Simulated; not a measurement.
Geometry relaxation, with input and output: InClF

- system: InClF, multiplicity 2
- method: B3LYP/def2-SVP, UKS, core potentials def2-SVP

Figures and captions count atoms from 1; the log counts them from 0 in places.

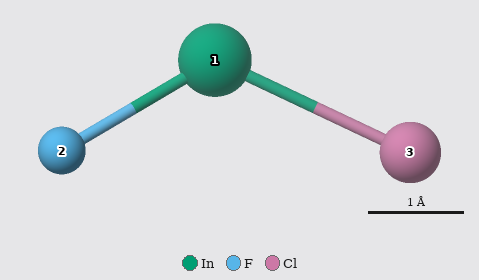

The input geometry (ball-and-stick view, seen at a tilt; atoms are numbered from 1 in the order of the input). Sticks mark near contacts.

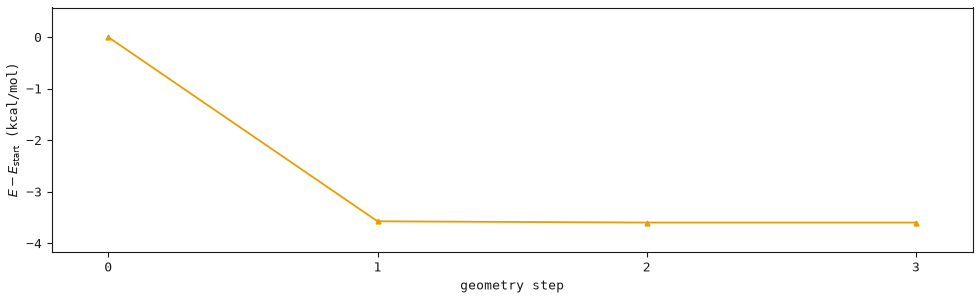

Progress of the relaxation, step by step (the first geometry is step 0 here and step 1 in the log).

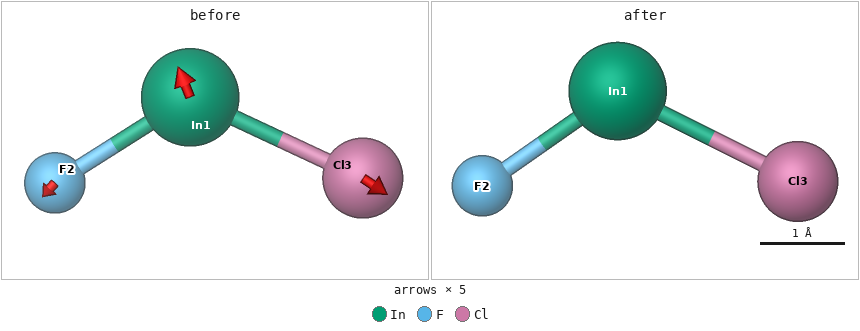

Before (left) and after (right) the relaxation, at one scale (ball-and-stick view, seen on its broad side). The red arrows give the displacements, magnified 5 times. In1 moves most after the best rigid fit: 0.081 Å. Largest moves by element: In 0.081 Å, Cl 0.073 Å, F 0.046 Å. Among the contacts that change: In1–Cl3 2.277 → 2.408 Å, In1–F2 1.923 → 1.984 Å. Among the angles that change: F2–In1–Cl3 122.6° → 118.4°. The energy falls by 3.60 kcal/mol in 3 geometry steps. The largest force component goes from 1.6 to 0.00042 eV/Å. (Atoms are counted from 1 in the order of the input.)

The input that produced these results follows, with the program's output.

**The input**
```yaml
crystal:
  periodic: [false, false, false]
  atoms:
    - {symbol: In, position_ang: [0.046700, -0.040500, 0.025100]}
    - {symbol: F, position_ang: [0.831500, -1.720700, -0.482100]}
    - {symbol: Cl, position_ang: [-1.410900, 1.086300, -1.312800]}
basis:
  gaussian:
    orbitals: def2-SVP
total_charge: 0
magnetization:
  spin_polarized: true
  initial_magnetization: 1
hamiltonian:
  xc: {name: B3LYP}
relax: {}
```

Launched with:
```bash
dft run molecule.yaml --threads 1 --pin off --max-ram 3480MiB --events-out events.jsonl --progress --plain --runs-dir runs
```

**Log**
```
The last accepted step is kept in runs//last_step.txt (removed where the run ends without a failure and the disk answers)
Functional definition: B3LYP
  name "B3LYP"
  parameter a0 = 0.2
  parameter ax = 0.72
  parameter ac = 0.81
  exchange = (1 - a0 - ax)*slater_x + ax*b88_x + a0*exact_x
  correlation = (1 - ac)*vwn_rpa_c + ac*lyp_c
677 factors; integrals over basis functions are off by at most 2.2e-4 eV
mean field evaluation 1: about -20407.2310 eV, gradient 3.0e1 eV
mean field evaluation 2: about -20368.1924 eV, gradient 1.1e2 eV
mean field evaluation 4: about -20410.4218 eV, gradient 6.7e0 eV
mean field evaluation 8: about -20410.6632 eV, gradient 4.8e-2 eV
mean field evaluation 16: about -20410.6633 eV, gradient 8.1e-5 eV
mean field -20410.66325066 eV, -750.0780396173 hartree, gradient 8.1e-5 eV, S^2 0.752494; 0 other end points of the search recorded, 0 dependent functions left out
the calculation of the forces begins
reference -20410.66345745 eV, -750.0780472167 hartree; 24, 23 occupied and 34, 35 virtual orbitals, 677 factors
relax step   1: F+E_penalty+E_count = -20410.66325066 eV  Δ(F+E_penalty+E_count) = +0.000e0 eV  max|allowed force component| = 1.570e0 eV/Å  Δτ_max = 0.0000 Å  (29 SCF iters, accepted)
these checks for a lower state are left out or cut short: starts, cluster_reference, orbital_swaps, neighbouring_geometries, increment
677 factors; integrals over basis functions are off by at most 2.6e-4 eV
mean field -20410.81818421 eV, -750.0837333204 hartree, gradient 1.0e-5 eV, S^2 0.753332; 0 other end points of the search recorded, 0 dependent functions left out
the calculation of the forces begins
reference -20410.81839254 eV, -750.0837409764 hartree; 24, 23 occupied and 34, 35 virtual orbitals, 677 factors
relax step   2: F+E_penalty+E_count = -20410.81818421 eV  Δ(F+E_penalty+E_count) = -1.549e-1 eV  max|allowed force component| = 1.538e-1 eV/Å  Δτ_max = 0.0723 Å  (33 SCF iters, accepted)
these checks for a lower state are left out or cut short: starts, cluster_reference, orbital_swaps, neighbouring_geometries, increment
677 factors; integrals over basis functions are off by at most 2.6e-4 eV
mean field evaluation 32: about -20410.8192 eV, gradient 2.5e-5 eV
mean field -20410.81923861 eV, -750.0837720688 hartree, gradient 2.5e-5 eV, S^2 0.753401; 0 other end points of the search recorded, 0 dependent functions left out
the calculation of the forces begins
reference -20410.81944698 eV, -750.0837797261 hartree; 24, 23 occupied and 34, 35 virtual orbitals, 677 factors
relax step   3: F+E_penalty+E_count = -20410.81923861 eV  Δ(F+E_penalty+E_count) = -1.054e-3 eV  max|allowed force component| = 1.127e-2 eV/Å  Δτ_max = 0.0100 Å  (34 SCF iters, accepted)
these checks for a lower state are left out or cut short: starts, cluster_reference, orbital_swaps, neighbouring_geometries, increment
677 factors; integrals over basis functions are off by at most 2.6e-4 eV
mean field -20410.81924405 eV, -750.0837722687 hartree, gradient 3.3e-5 eV, S^2 0.753401; 0 other end points of the search recorded, 0 dependent functions left out
the calculation of the forces begins
reference -20410.81945241 eV, -750.0837799258 hartree; 24, 23 occupied and 34, 35 virtual orbitals, 677 factors
relax step   4: F+E_penalty+E_count = -20410.81924405 eV  Δ(F+E_penalty+E_count) = -5.439e-6 eV  max|allowed force component| = 4.245e-4 eV/Å  Δτ_max = 0.0009 Å  (23 SCF iters, accepted)
677 factors; integrals over basis functions are off by at most 2.6e-4 eV
mean field -20410.81924405 eV, -750.0837722687 hartree, gradient 3.3e-5 eV, S^2 0.753401; 1 other end points of the search recorded, 0 dependent functions left out
the calculation of the forces begins
reference -20410.81945241 eV, -750.0837799258 hartree; 24, 23 occupied and 34, 35 virtual orbitals, 677 factors
Total energy: -20410.81945241 eV, -750.0837799258 hartree
Atom 0 at     0.080147    -0.029644     0.097781 Å, force    -0.000196     0.000124    -0.000211 eV/Å
Atom 1 at     0.843247    -1.759343    -0.505121 Å, force    -0.000229     0.000301    -0.000068 eV/Å
Atom 2 at    -1.456095     1.114088    -1.362459 Å, force     0.000425    -0.000424     0.000280 eV/Å
Dipole moment:     0.099389     0.272354     0.490521 e Å
```

**Trajectory as extended XYZ (Å, eV, eV/Å), 4 frames, from step=1 to step=4**
```
3
Properties=species:S:1:pos:R:3:forces:R:3 step=1 energy=-20410.66325
In    0.0467   -0.0405    0.0251    0.6211   0.3946   1.5704
F     0.8315   -1.7207   -0.4821    0.5356  -1.2391  -0.4518
Cl   -1.4109    1.0863   -1.3128   -1.1567   0.8444  -1.1186
3
Properties=species:S:1:pos:R:3:forces:R:3 step=2 energy=-20410.81818
In    0.0783   -0.0350    0.0884   -0.0339   0.1395   0.0984
F     0.8456   -1.7578   -0.4991    0.0623  -0.1538  -0.0637
Cl   -1.4566    1.1179   -1.3591   -0.0284   0.0143  -0.0347
3
Properties=species:S:1:pos:R:3:forces:R:3 step=3 energy=-20410.81924
In    0.0801   -0.0302    0.0971   -0.0058   0.0113   0.0024
F     0.8437   -1.7595   -0.5045    0.0031  -0.0086  -0.0041
Cl   -1.4565    1.1148   -1.3624    0.0027  -0.0027   0.0017
3
Properties=species:S:1:pos:R:3:forces:R:3 step=4 energy=-20410.81924
In    0.0801   -0.0296    0.0978   -0.0002   0.0001  -0.0002
F     0.8432   -1.7593   -0.5051   -0.0002   0.0003  -0.0001
Cl   -1.4561    1.1141   -1.3625    0.0004  -0.0004   0.0003
```

**Results in brief**

| quantity | value |
| --- | --- |
| outcome | converged |
| total energy | −750.083780 hartree |
| basis functions | 58 |
| largest force | 0.001 eV/Å |
| ⟨S²⟩ | 0.753 |
| SCF solution under orbital rotations | stable |
| dipole moment | 2.74 D |
| hardware | 1 thread of Arm Neoverse V1, 24 GiB of memory available, shared host |
| wall time | 17 s |
| peak memory | 0.15 GiB |
